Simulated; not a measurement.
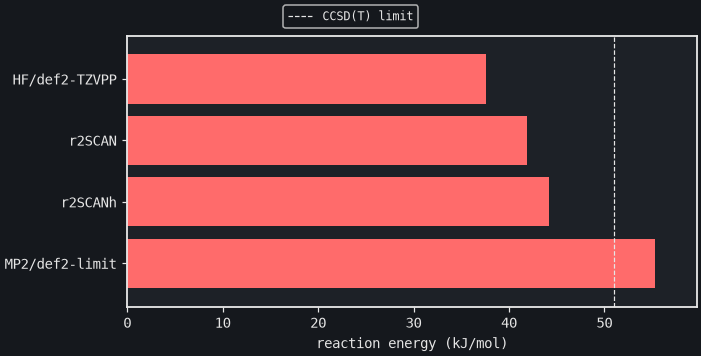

Electronic reaction energy of GaSiH₄SeCl ([SiH3][Se][GaH][Cl]) + H₂O (O) → GaH₂OCl ([OH][GaH][Cl]) + SiH₄Se ([SiH3][SeH]) (SMILES in brackets) at several levels (functionals in def2-TZVPP unless a basis is named), isolated molecules at PBE0-D4 triple-zeta geometries, minima by their frequencies, no zero-point or thermal terms. The line is frozen-core CCSD(T) at the basis limit (MP2 extrapolated from triple and quadruple zeta, plus CCSD(T) less MP2 in a smaller set). The limit lies 7.5 kJ/mol from CCSD(T)/def2-TZVPP, so the line itself is uncertain by a part of that.

> What do zero-point energy and temperature add?

Zero-point change −4.0 kJ/mol; at 298.15 K and 1 bar the CCSD(T) limit plus thermal terms gives an enthalpy of reaction of 42.5 and a free energy of 41.8 kJ/mol (harmonic PBE0-D4 modes, ideal gas).

> What range do the values span, the line included?

From 37.6 kJ/mol (HF/def2-TZVPP) to 55.3 kJ/mol (MP2/def2-limit).

Known limits of this run: no scalar relativity up to krypton; outer-core shells are correlated without core-valence functions, which makes the correlated values less sure; one conformer of each flexible molecule.
